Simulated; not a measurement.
**Geometry relaxation of SnIr$_{3}$**

SnIr$_{3}$ (Im-3m, 4 atoms in the cell), computed with DFT PBE, scalar-relativistic, plane waves, PAW, no spin polarisation.

The structure was made by a generator, so it may or may not be a known phase. Figures and captions count atoms from 1; the log counts them from 0 in places.

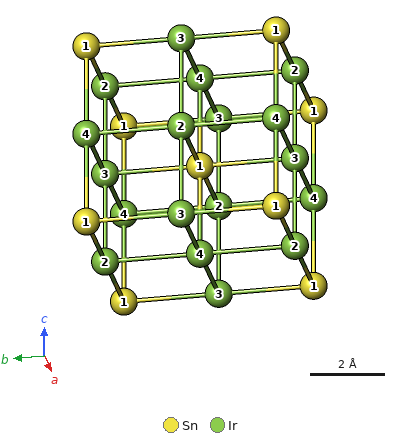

The starting structure (ball-and-stick view of the cell 2 times as large as that of the calculation, set on its symmetry axes, seen at an oblique angle; atoms are numbered from 1 in the order of the input). An atom can appear more than once, as a periodic image. Near neighbours in the periodic cell (some may lie outside the picture): Sn has 6 Ir at 2.64 Å; Ir has 4 Ir at 2.64 Å and 2 Sn at 2.64 Å.

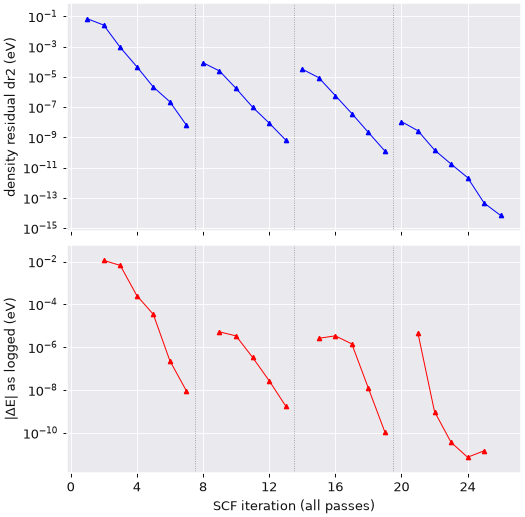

Convergence of the self-consistent field: density residual dr2 and size of the energy change against the SCF iteration. The dotted lines part the SCF passes of the relaxation: geometry steps, rejected trials and re-solves on a re-selected basis. The passes take 7, 6, 6 and 7 iterations.

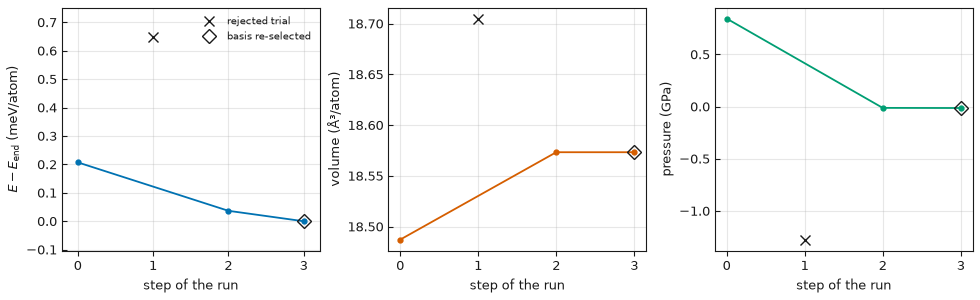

Progress of the relaxation, step by step (the first geometry is step 0 here and step 1 in the log). After 2 geometry steps the energy has fallen by 0.2 meV per atom. All forces vanish by symmetry, so only the cell relaxes. The pressure goes from 0.84 to −0.01 GPa. The line search rejected the trial step at point 1 (counted from 0) and went back. The atoms keep their places relative to the cell (all moves are under 0.005 Å). The volume changes by +0.5 %, with a = b = c 5.288 → 5.297 Å (+0.2 %). Distances before and after: Sn1–Ir2 2.644 → 2.648 Å, Ir2–Ir3 2.644 → 2.648 Å. The space group stays Im-3m (No. 229). A last SCF at the same geometry on a re-selected plane-wave basis shifts the energy by next to nothing (0.0 meV per atom). (Atoms are counted from 1 in the order of the input.)

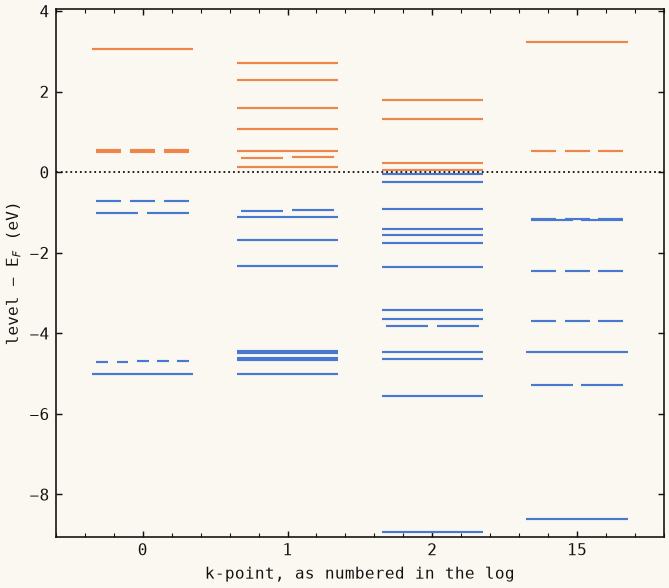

Kohn–Sham levels near the Fermi level (dotted) at the few k-points that the log prints; levels within 0.02 eV of each other stand side by side. The system is metallic on the full mesh.

The input and output of the run follow.

### Input
```yaml
crystal:
  lattice:
    - [-2.6441729711, 2.6441729711, 2.6441729711]
    - [2.6441729711, -2.6441729711, 2.6441729711]
    - [2.6441729711, 2.6441729711, -2.6441729711]
  atoms:
    - { symbol: Sn, position: [0.0, 0.0, 0.0] }
    - { symbol: Ir, position: [0.0, 0.5, 0.5] }
    - { symbol: Ir, position: [0.5, 0.0, 0.5] }
    - { symbol: Ir, position: [0.5, 0.5, 0.0] }
basis:
  ecutwfc: 420
kpoints:
  mp_grid: { grid: [6, 6, 6] }
hamiltonian:
  xc: pbe
scf:
  occupations: { method: gaussian, width: 0.1 }
  lower_state_search: "off"
output:
  forces: true
  stress: true
  eigenvalues: true
relax:
  adjacent_minimum: "off"
  f_tol: 0.04
  max_steps: 70
  cell: { stress_tol: 0.4 }
```

Launch command:
```bash
dft run input.yaml --threads 1 --pin off --max-ram 2560MiB --backend cpu --events-out ev --progress --plain --runs-dir out
```

### The program's output
```
Engine: dft, x86_64-unknown-linux-gnu
Pseudopotentials: kind: paw
Pseudopotential: Sn, paw, valence charge 14, recommended cutoff 420 eV (normal), Sn.paw
Pseudopotential: Ir, paw, valence charge 17, recommended cutoff 420 eV (normal), Ir.paw
Functional definition: PBE
  parameter kappa = 0.804
  parameter beta = 0.06672455060314922
  exchange = pbe_x(kappa = kappa, mu = beta*pi^2/3)
  correlation = pbe_c(beta = beta)
Crystal: 4 atoms, lattice volume = 73.949 Å³
Basis set: ecut = 420 eV, 1481 PW (Γ), exchange–correlation on 64×64×64 points (8 copies of the dense FFT grid, shifted against one another)
Bands: 39, of which v1, the nominal top of the filled ones, is band 33 counted from 1 (32 counted from 0)
Symmetry: 48 space group operations
Space group: Im-3m (ITA 229), of the structure as read, at distance tolerance 4.2e-5 Å
k-points: 16 of 216
Non-local potential: Sn, projectors of the file, l = 0: 2, l = 1: 2, l = 2: 2, l = 3: 2
Non-local potential: Ir, projectors of the file, l = 0: 3, l = 1: 2, l = 2: 2, l = 3: 1
PAW form: soft (Blöchl's): semilocal exchange-correlation on the pseudo side does not see the compensation charge
PAW one-centre angular grid: Sn, 590 points (default); XC on 64 Gauss nodes
PAW one-centre angular grid: Ir, 590 points (default); XC on 64 Gauss nodes
Initial density: superposition of atomic densities (neutral atoms: chi_scale 0, normalization atom), corrected by the library's trained network
Initial wavefunctions: pseudopotential atomic-orbital guess
Functional: x = pbe(κ = 0.804, μ = 0.2195149727645171), c = pbe(β = 0.06672455060314922)
SCF iter   1: F=—  HF=-41826.845798 eV  |F-HF|=—  |Δ(HF+E_count)|=         —  Δρ=9.16e-3  dr2=7.14e-2  ethr=1.77e-3  ⟨swp⟩=5.9  Hψ=2263  notcnv=0
preconditioner: auto → Kerker (q_TF=auto, 2.670 Å⁻¹)  [metal: Δε(μ)=0.036 eV  Ē_g=10.485 eV  σ=0.100 eV  W_gap=0.20  n_scr=18 (ndim 8)  ℏωp=27.6 eV  f_vac=0.000  D(μ)=8.71/eV (n_scr^D=134)]
SCF iter   2: F=—  HF=-41826.834465 eV  |F-HF|=—  |Δ(HF+E_count)|=   1.13e-2  Δρ=5.03e-3  dr2=2.68e-2  ethr=1.10e-4  ⟨swp⟩=1.8  Hψ=778  notcnv=0
SCF iter   3: F=—  HF=-41826.827841 eV  |F-HF|=—  |Δ(HF+E_count)|=   6.62e-3  Δρ=9.27e-4  dr2=8.96e-4  ethr=4.12e-5  ⟨swp⟩=2.0  Hψ=806  notcnv=0
SCF iter   4: F=—  HF=-41826.827582 eV  |F-HF|=—  |Δ(HF+E_count)|=   2.59e-4  Δρ=2.15e-4  dr2=4.79e-5  ethr=1.38e-6  ⟨swp⟩=2.2  Hψ=929  notcnv=0
SCF iter   5: F=—  HF=-41826.827548 eV  |F-HF|=—  |Δ(HF+E_count)|=   3.42e-5  Δρ=5.63e-5  dr2=2.15e-6  ethr=7.37e-8  ⟨swp⟩=2.0  Hψ=912  notcnv=0
SCF iter   6: F=—  HF=-41826.827548 eV  |F-HF|=—  |Δ(HF+E_count)|=   2.33e-7  Δρ=1.90e-5  dr2=2.29e-7  ethr=3.30e-9  ⟨swp⟩=2.0  Hψ=895  notcnv=0
SCF iter   7: F=-41826.827548 eV  HF=-41826.827548 eV  |F-HF|=8.00e-11  |Δ(HF+E_count)|=   9.11e-9  Δρ=3.42e-6  dr2=6.45e-9  ethr=1.54e-10  ⟨swp⟩=8.1  Hψ=2381  notcnv=0
SCF 1 converged in 7 iterations: F = -41826.827548 eV  dr2 = 6.45e-9
  greatest PAW one-centre occupation: 1.000 electrons in one spin orbital (limit 2), on the Ir atom at site 3 (counted from 0), in its partial waves of l = 0
relax step   1: F+E_penalty+E_count = -41826.82754765 eV  Δ(F+E_penalty+E_count) = +0.000e0 eV  max|allowed force component| = 2.963e-29 eV/Å  Δτ_max = 0.0000 Å  P = +0.844 GPa  Ω = 73.949 Å³  (7 SCF iters, dr2 threshold 1.00e-7 eV, accepted)
Crystal: 4 atoms, lattice volume = 74.820 Å³
Initial density: handed on by an earlier stage of this run
Initial wavefunctions: those handed on with the density
iter 1 solved again at ethr=1.29e-7 eV; its pass at ethr=3.10e-3 eV (dr2=8.37e-5 eV) is discarded
SCF iter   1: F=—  HF=-41826.825784 eV  |F-HF|=—  |Δ(HF+E_count)|=         —  Δρ=4.40e-4  dr2=8.79e-5  ethr=1.29e-7  ⟨swp⟩=2.8  Hψ=3236  notcnv=0
preconditioner: auto → Kerker (q_TF=auto, 2.665 Å⁻¹)  [metal: Δε(μ)=0.028 eV  Ē_g=10.375 eV  σ=0.100 eV  W_gap=0.15  n_scr=18 (ndim 8)  ℏωp=27.5 eV  f_vac=0.000  D(μ)=9.15/eV (n_scr^D=134)]
SCF iter   2: F=—  HF=-41826.825779 eV  |F-HF|=—  |Δ(HF+E_count)|=   5.22e-6  Δρ=2.39e-4  dr2=2.48e-5  ethr=1.29e-7  ⟨swp⟩=1.0  Hψ=624  notcnv=0
SCF iter   3: F=—  HF=-41826.825782 eV  |F-HF|=—  |Δ(HF+E_count)|=   3.38e-6  Δρ=4.73e-5  dr2=1.75e-6  ethr=3.82e-8  ⟨swp⟩=2.4  Hψ=957  notcnv=0
iter 4 did not close the SCF: its close was put off for the readings that it lacked (scf_convergence_deferred on its scf_iter line)
SCF iter   4: F=-41826.825782 eV  HF=-41826.825782 eV  |F-HF|=1.84e-8  |Δ(HF+E_count)|=   3.37e-7  Δρ=1.23e-5  dr2=1.01e-7  ethr=2.69e-9  ⟨swp⟩=2.3  Hψ=828  notcnv=0
iter 5 did not close the SCF: its close was put off for the readings that it lacked (scf_convergence_deferred on its scf_iter line)
SCF iter   5: F=-41826.825783 eV  HF=-41826.825783 eV  |F-HF|=3.27e-10  |Δ(HF+E_count)|=   2.76e-8  Δρ=3.37e-6  dr2=9.03e-9  ethr=1.55e-10  ⟨swp⟩=2.1  Hψ=888  notcnv=0
SCF iter   6: F=-41826.825783 eV  HF=-41826.825783 eV  |F-HF|=1.89e-10  |Δ(HF+E_count)|=   1.81e-9  Δρ=1.02e-6  dr2=6.80e-10  ethr=1.39e-11  ⟨swp⟩=1.8  Hψ=1619  notcnv=0
SCF 2 converged in 6 iterations: F = -41826.825783 eV  dr2 = 6.80e-10
relax step   2: F+E_penalty+E_count = -41826.82578251 eV  Δ(F+E_penalty+E_count) = +1.765e-3 eV  max|allowed force component| = 1.354e-28 eV/Å  Δτ_max = 0.0000 Å  P = -1.275 GPa  Ω = 74.820 Å³  energy of the carried Pulay correction = -5.238e-4 eV  (6 SCF iters, dr2 threshold 4.00e-7 eV, rejected (line search))
Crystal: 4 atoms, lattice volume = 74.293 Å³
iter 1 solved again at ethr=6.00e-8 eV; its pass at ethr=3.10e-3 eV (dr2=3.90e-5 eV) is discarded
SCF iter   1: F=—  HF=-41826.828228 eV  |F-HF|=—  |Δ(HF+E_count)|=         —  Δρ=2.69e-4  dr2=3.28e-5  ethr=6.00e-8  ⟨swp⟩=3.1  Hψ=2963  notcnv=0
preconditioner: auto → Kerker (q_TF=auto, 2.668 Å⁻¹)  [metal: Δε(μ)=0.029 eV  Ē_g=10.419 eV  σ=0.100 eV  W_gap=0.16  n_scr=18 (ndim 8)  ℏωp=27.6 eV  f_vac=0.000  D(μ)=9.07/eV (n_scr^D=134)]
SCF iter   2: F=—  HF=-41826.828225 eV  |F-HF|=—  |Δ(HF+E_count)|=   2.61e-6  Δρ=1.45e-4  dr2=8.99e-6  ethr=5.04e-8  ⟨swp⟩=1.0  Hψ=624  notcnv=0
SCF iter   3: F=—  HF=-41826.828229 eV  |F-HF|=—  |Δ(HF+E_count)|=   3.40e-6  Δρ=2.85e-5  dr2=5.93e-7  ethr=1.38e-8  ⟨swp⟩=2.4  Hψ=1002  notcnv=0
SCF iter   4: F=—  HF=-41826.828230 eV  |F-HF|=—  |Δ(HF+E_count)|=   1.43e-6  Δρ=6.89e-6  dr2=3.82e-8  ethr=9.13e-10  ⟨swp⟩=2.1  Hψ=835  notcnv=0
iter 5 did not close the SCF: its close was put off for the readings that it lacked (scf_convergence_deferred on its scf_iter line)
SCF iter   5: F=-41826.828230 eV  HF=-41826.828230 eV  |F-HF|=5.89e-10  |Δ(HF+E_count)|=   1.23e-8  Δρ=1.68e-6  dr2=2.16e-9  ethr=5.87e-11  ⟨swp⟩=2.0  Hψ=840  notcnv=0
SCF iter   6: F=-41826.828230 eV  HF=-41826.828230 eV  |F-HF|=2.18e-11  |Δ(HF+E_count)|=  1.09e-10  Δρ=5.00e-7  dr2=1.27e-10  ethr=3.32e-12  ⟨swp⟩=2.8  Hψ=2192  notcnv=0
SCF 3 converged in 6 iterations: F = -41826.828230 eV  dr2 = 1.27e-10
relax step   3: F+E_penalty+E_count = -41826.82822996 eV  Δ(F+E_penalty+E_count) = -6.823e-4 eV  max|allowed force component| = 3.101e-29 eV/Å  Δτ_max = 0.0000 Å  P = -0.012 GPa  Ω = 74.293 Å³  energy of the carried Pulay correction = -2.079e-4 eV  (6 SCF iters, accepted)
Initial wavefunctions: pseudopotential atomic-orbital guess (no wavefunctions were taken with the density)
iter 1 solved again at ethr=6.83e-8 eV; its pass at ethr=3.10e-3 eV (dr2=4.44e-5 eV) is discarded
SCF iter   1: F=—  HF=-41826.828372 eV  |F-HF|=—  |Δ(HF+E_count)|=         —  Δρ=8.74e-6  dr2=1.12e-8  ethr=6.83e-8  ⟨swp⟩=3.9  Hψ=3848  notcnv=0
SCF iter   2: F=—  HF=-41826.828377 eV  |F-HF|=—  |Δ(HF+E_count)|=   4.52e-6  Δρ=4.69e-6  dr2=2.77e-9  ethr=1.73e-11  ⟨swp⟩=3.0  Hψ=1274  notcnv=0
iter 3 did not close the SCF: its close was put off for the readings that it lacked (scf_convergence_deferred on its scf_iter line)
SCF iter   3: F=-41826.828377 eV  HF=-41826.828377 eV  |F-HF|=2.91e-11  |Δ(HF+E_count)|=  9.90e-10  Δρ=7.56e-7  dr2=1.48e-10  ethr=4.27e-12  ⟨swp⟩=2.6  Hψ=1110  notcnv=0
iter 4 did not close the SCF: its close was put off for the readings that it lacked (scf_convergence_deferred on its scf_iter line)
SCF iter   4: F=-41826.828377 eV  HF=-41826.828377 eV  |F-HF|=1.46e-11  |Δ(HF+E_count)|=  3.64e-11  Δρ=1.19e-7  dr2=1.75e-11  ethr=1.00e-12  ⟨swp⟩=1.0  Hψ=624  notcnv=0
iter 5 did not close the SCF: its close was put off for the readings that it lacked (scf_convergence_deferred on its scf_iter line)
SCF iter   5: F=-41826.828377 eV  HF=-41826.828377 eV  |F-HF|=0.00e0  |Δ(HF+E_count)|=  7.28e-12  Δρ=4.09e-8  dr2=2.22e-12  ethr=1.00e-12  ⟨swp⟩=1.0  Hψ=624  notcnv=0
iter 6 did not close the SCF: its close was put off for the readings that it lacked (scf_convergence_deferred on its scf_iter line)
SCF iter   6: F=-41826.828377 eV  HF=-41826.828377 eV  |F-HF|=0.00e0  |Δ(HF+E_count)|=  1.46e-11  Δρ=8.91e-9  dr2=4.60e-14  ethr=1.00e-12  ⟨swp⟩=1.0  Hψ=624  notcnv=0
SCF iter   7: F=-41826.828377 eV  HF=-41826.828377 eV  |F-HF|=1.46e-11  |Δ(HF+E_count)|=    0.00e0  Δρ=2.53e-9  dr2=6.92e-15  ethr=1.00e-12  ⟨swp⟩=1.0  Hψ=1312  notcnv=0
SCF 4 converged in 7 iterations: F = -41826.828377 eV  dr2 = 6.92e-15
relax step   4: F+E_penalty+E_count = -41826.82837660 eV  Δ(F+E_penalty+E_count) = -1.466e-4 eV  max|allowed force component| = 2.738e-29 eV/Å  Δτ_max = 0.0000 Å  P = -0.013 GPa  Ω = 74.293 Å³  stress off target by 1.34e-2 GPa  SCF on the basis re-selected at this cell (its energy is not comparable with the rows above)  (7 SCF iters)
basis re-selected at this cell: Δ(F+E_penalty+E_count) = -1.466e-4 eV, ΔP = -0.001 GPa vs the last step (what re-selecting the basis moved, of the pressure what is left beyond the Pulay correction that the steps carried, after the strain that the cell walked since its last selection, with what the two solves' SCF thresholds leave and, on support functions, any second-order correction that the steps lacked; it is no measure of the basis error at this ecutwfc). This SCF's stress stands 1.34e-2 GPa from its target on what of the cell is left free (relax.cell.stress_tol is 4.00e-1 GPa) and its largest allowed force component is 2.74e-29 eV/Å (relax.f_tol is 4.00e-2 eV/Å): within both
SCF converged after 7 iterations
Free energy (F): -41826.828377 eV
Harris-Foulkes:  -41826.828377 eV  (|F-HF|=1.46e-11)
Internal energy: -41826.783007 eV  (E = F + TS)
E sigma→0 (E₀):  -41826.805692 eV
Entropy (-TS):   -0.045370 eV (-11.342 meV/atom)
Fermi energy:    17.571317 eV
--- Per-component energies (eV) ---
  E_band       = -587.130227
  E_kinetic    = 2054.596517
  E_local      = -5025.910268  (includes V_loc(G=0)·N_el)
  E_nonlocal   = 192.308421
  E_hartree    = 2120.472393
  E_xc         = -1182.145267
  E_vxc        = -990.731132  (∫ρ·V_xc dr)
  E_paw        = -31811.326542  (= ΣΔE_a)
  E_vpaw       = -1058.338768  (= ΣTr[D̂ρ^β])
  E_aug_tail   = 0.000223  (compensation charges beyond the density's cutoff)
  E_ewald      = -8174.778483
  E_smearing   = -0.045370  (= −TS)
  E_closure    = 0.000000  (closes the sum)
  Σ components = -41826.828377   (vs F -41826.828377, Δ=0.00e0)
--- Forces (eV/Å), atoms counted from 1 ---
  atom   1  Sn    -0.00000000     0.00000000    -0.00000000
  atom   2  Ir     0.00000000    -0.00000000     0.00000000
  atom   3  Ir     0.00000000     0.00000000     0.00000000
  atom   4  Ir     0.00000000     0.00000000     0.00000000
  max |Σ_I F_I| component: 9.01e-29 eV/Å
--- Stress (GPa, compression-positive) ---
       -0.013409       0.000000       0.000000
       -0.000000      -0.013409       0.000000
       -0.000000      -0.000000      -0.013409
  P = ⅓ Tr σ = -0.0134 GPa (-0.134 kbar)
--- Band table (eV; the first three rows and the last of 16) ---
  k-point 0: bands = ["-74.1128", "-74.0664", "-74.0664", "-31.2742", "-31.2742", "-31.2742", "-30.9368", "-30.9368", "-30.9368", "-30.7451", "-30.7451", "-30.7451", "-3.5849", "-3.5849", "-3.4620", "-3.4620", "-3.4620", "7.3709", "12.5505", "12.8702", "12.8702", "12.8864", "12.8864", "12.8864", "16.5635", "16.5635", "16.8583", "16.8583", "16.8583", "18.0736", "18.0736", "18.0736", "18.1121", "18.1121", "18.1121", "20.6163", "21.7421", "21.7421", "21.7421"]
  k-point 1: bands = ["-74.1101", "-74.0692", "-74.0665", "-31.2744", "-31.2407", "-31.2395", "-30.9392", "-30.9367", "-30.9355", "-30.7812", "-30.7800", "-30.7463", "-3.5802", "-3.5699", "-3.4610", "-3.4587", "-3.4584", "7.7088", "12.5561", "12.9040", "12.9626", "13.0880", "13.1102", "13.1349", "15.2377", "15.8821", "16.4596", "16.6155", "16.6346", "17.6904", "17.9283", "17.9450", "18.0901", "18.6352", "19.1661", "19.8477", "20.2827", "21.7747", "22.8470"]
  k-point 2: bands = ["-74.1030", "-74.0762", "-74.0665", "-31.2749", "-31.1485", "-31.1450", "-30.9474", "-30.9402", "-30.9331", "-30.8754", "-30.8712", "-30.7488", "-3.5710", "-3.5397", "-3.4590", "-3.4524", "-3.4512", "8.6295", "12.0217", "12.9410", "13.1158", "13.7449", "13.7480", "13.9154", "14.1589", "15.2222", "15.8148", "16.0083", "16.1529", "16.6508", "17.3179", "17.5253", "17.6165", "17.7878", "18.8898", "19.3729", "21.7885", "21.9747", "23.8649"]
  k-point 15: bands = ["-74.0971", "-74.0971", "-74.0514", "-31.2811", "-31.2811", "-31.2811", "-30.9267", "-30.9267", "-30.9267", "-30.7496", "-30.7496", "-30.7496", "-3.5889", "-3.5889", "-3.4520", "-3.4520", "-3.4520", "8.9682", "12.2944", "12.2944", "13.0980", "13.8660", "13.8660", "13.8660", "15.1078", "15.1078", "15.1078", "16.3776", "16.3776", "16.4037", "16.4037", "16.4037", "18.1023", "18.1023", "18.1023", "20.8010", "21.8674", "21.8674", "24.7957"]
--- Relaxed structure (3 steps of the walk, 2 accepted, 1 SCFs on fresh bases) ---
  F+E_penalty+E_count = -41826.82837660 eV   max|allowed force component| = 2.738e-29 eV/Å   (the final SCF, on the basis selected at the relaxed cell)
  cell:  # Å, volume = 74.2932 Å³
    - [-2.6482749736243623, 2.6482749736243623, 2.6482749736243623]
    - [2.6482749736243623, -2.6482749736243623, 2.6482749736243623]
    - [2.6482749736243623, 2.6482749736243623, -2.6482749736243623]
  atoms:
    - { symbol: Sn, position: [1.5353577298792012e-47, -6.374322260565897e-46, -6.445052223403029e-46] }
    - { symbol: Ir, position: [-1.956605946542171e-35, 0.5, 0.5] }
    - { symbol: Ir, position: [0.5, -2.863325775421884e-35, 0.5] }
    - { symbol: Ir, position: [0.5, 0.5, -1.7537870374378786e-35] }
```

### Trajectory as extended XYZ (Å, eV, eV/Å), 4 frames, from step=1 to step=4
```
4
Lattice="-2.6442 2.6442 2.6442 2.6442 -2.6442 2.6442 2.6442 2.6442 -2.6442" Properties=species:S:1:pos:R:3:forces:R:3 step=1 energy=-41826.82755 pressure_GPa=0.84
Sn    0.0000    0.0000    0.0000    0.0000   0.0000   0.0000
Ir    2.6442    0.0000    0.0000    0.0000   0.0000   0.0000
Ir    0.0000    2.6442    0.0000    0.0000   0.0000   0.0000
Ir    0.0000    0.0000    2.6442    0.0000   0.0000   0.0000
4
Lattice="-2.6545 2.6545 2.6545 2.6545 -2.6545 2.6545 2.6545 2.6545 -2.6545" Properties=species:S:1:pos:R:3:forces:R:3 step=2 energy=-41826.82578 pressure_GPa=-1.27 accepted=F
Sn    0.0000    0.0000    0.0000    0.0000   0.0000   0.0000
Ir    2.6545    0.0000    0.0000    0.0000   0.0000   0.0000
Ir    0.0000    2.6545    0.0000    0.0000   0.0000   0.0000
Ir    0.0000    0.0000    2.6545    0.0000   0.0000   0.0000
4
Lattice="-2.6483 2.6483 2.6483 2.6483 -2.6483 2.6483 2.6483 2.6483 -2.6483" Properties=species:S:1:pos:R:3:forces:R:3 step=3 energy=-41826.82823 pressure_GPa=-0.01
Sn    0.0000    0.0000    0.0000    0.0000   0.0000   0.0000
Ir    2.6483    0.0000    0.0000    0.0000   0.0000   0.0000
Ir    0.0000    2.6483    0.0000    0.0000   0.0000   0.0000
Ir    0.0000    0.0000    2.6483    0.0000   0.0000   0.0000
4
Lattice="-2.6483 2.6483 2.6483 2.6483 -2.6483 2.6483 2.6483 2.6483 -2.6483" Properties=species:S:1:pos:R:3:forces:R:3 step=4 energy=-41826.82838 pressure_GPa=-0.01
Sn    0.0000    0.0000    0.0000    0.0000   0.0000   0.0000
Ir    2.6483    0.0000    0.0000    0.0000   0.0000   0.0000
Ir    0.0000    2.6483    0.0000    0.0000   0.0000   0.0000
Ir    0.0000    0.0000    2.6483    0.0000   0.0000   0.0000
```

### Summary

- outcome: converged
- space group (tolerance 0.01 Å): Im-3m (229)
- electrons treated: 65
- free energy: −41826.8284 eV
- Fermi energy: 17.571 eV
- gap on the k-point mesh: none (metallic)
- pressure: −0.01 GPa
- final volume: 74.29 Å³
- largest force (length of the vector) at the end: under 0.001 eV/Å
- final cell: a = 4.587 Å, b = 4.587 Å, c = 4.587 Å, α = 109.47°, β = 109.47°, γ = 109.47°
- hardware: 1 thread of Intel Xeon (Sapphire Rapids), 16 GiB of memory available, shared host
- wall time: 8.9 s
- peak memory: 0.44 GiB

Spin–orbit coupling is left out, which matters for Ir.
